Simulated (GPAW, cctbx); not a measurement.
# Structure factors of CsPbBr₃ by PBE, LDA and SCAN

CsPbBr₃ (space group Pm3̄m, No. 221), a = 5.969 Å. The same cell was run with PBE, LDA and SCAN in GPAW, and the bars show how far three structure factors of the conventional cell lie from those by PBE. The cell and the atoms were relaxed with PBE first. Core electrons are frozen as in free atoms, for SCAN as in those by PBE.

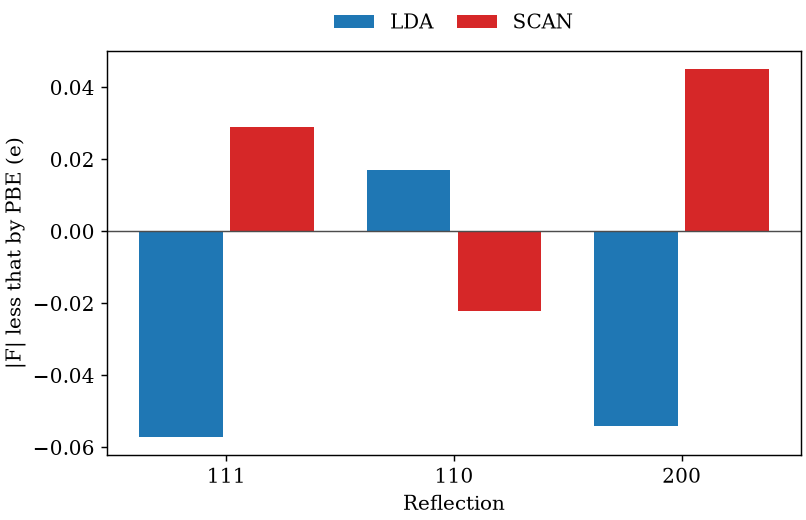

```
functional  F(111) (e)  F(110) (e)  F(200) (e)
       PBE      65.140      93.641     206.342
       LDA      65.083      93.658     206.288
      SCAN      65.169      93.619     206.387
```

The largest difference is −0.057 e, by LDA on 111. For comparison, bonding itself changes |F| of 111 by 0.463 e with PBE, so the choice of functional is a small correction to it.

Values given without a source come from calculations.

What the underlying runs cost (CsPbBr3), on shared hosts:

| program | run | level | atoms | k-mesh | cutoff | hardware | runs | wall time |
| --- | --- | --- | --- | --- | --- | --- | --- | --- |
| GPAW | SCF and density | PBE | 5 | 3×3×3 | 450 eV | 4 MPI ranks of Intel Xeon Platinum 8581C at 2.10GHz (Emerald Rapids) | 1 | 7.3 s |
| cctbx | structure factors | – | – | – | – | 1 thread of Intel Xeon Platinum 8581C at 2.10GHz (Emerald Rapids) | 3 | 0.24 to 0.25 s each |
| GPAW | SCF and density | LDA | 5 | 3×3×3 | 450 eV | 4 MPI ranks of Intel Xeon Platinum 8581C at 2.10GHz (Emerald Rapids) | 1 | 6.7 s |
| GPAW | SCF and density | SCAN | 5 | 3×3×3 | 450 eV | 4 MPI ranks of Intel Xeon Platinum 8581C at 2.10GHz (Emerald Rapids) | 1 | 35 s |

Each time is that of one step. Some steps read the files of earlier runs, which need not all be listed here.
